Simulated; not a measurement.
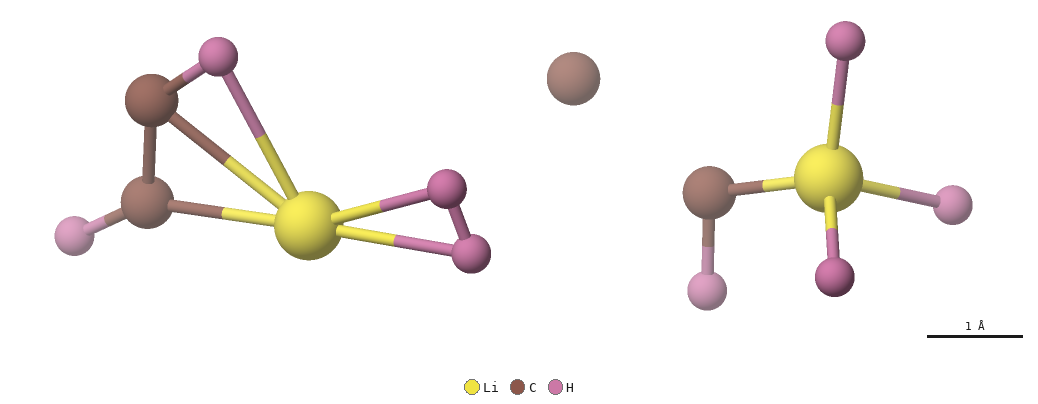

Two geometries of C₂H₄Li (multiplicity 2), drawn at one scale. One is the start of a relaxation, the other its converged end. Style: ball-and-stick. Shown at a tilt.

These are results of UKS PBE-D4/def2-SVP, not measurements. Set-up: force threshold 0.03 eV/Å; at most 250 steps.

**Which geometry has the lower energy?**

The left one is the relaxed one. An H atom moves most after the best rigid fit: 1.70 Å. By element the largest moves are H 1.70 Å, C 1.29 Å, Li 0.59 Å. Some distances before and after: C–H 3.441 → 1.116 Å, H–H 2.524 → 0.785 Å, C–Li 3.134 → 2.120 Å, C–C 1.915 → 1.299 Å. New bonds form, among them: C–C (1.91 → 1.30 Å), C–H (3.44 → 1.12 Å), C–Li (3.13 → 2.12 Å). Bond angles that change, for instance: H–Li–H 105.0° → 23.5°, C–Li–H 112.1° → 178.3°, C–Li–H 112.1° → 158.1°. After 43 accepted moves (48 points after the start) the energy has fallen by 309.3 kcal/mol. Largest force component: 9.8 eV/Å at the start, 0.022 eV/Å at the end. The line search rejected the trial steps at points 11, 25, 34, 40, 47 of the run, counted from 0. The forces were under the threshold at step 29 (counted from 0), but the run went on from there. Cost: 68 s on 2 threads of Arm Neoverse V2, with other jobs on the host.
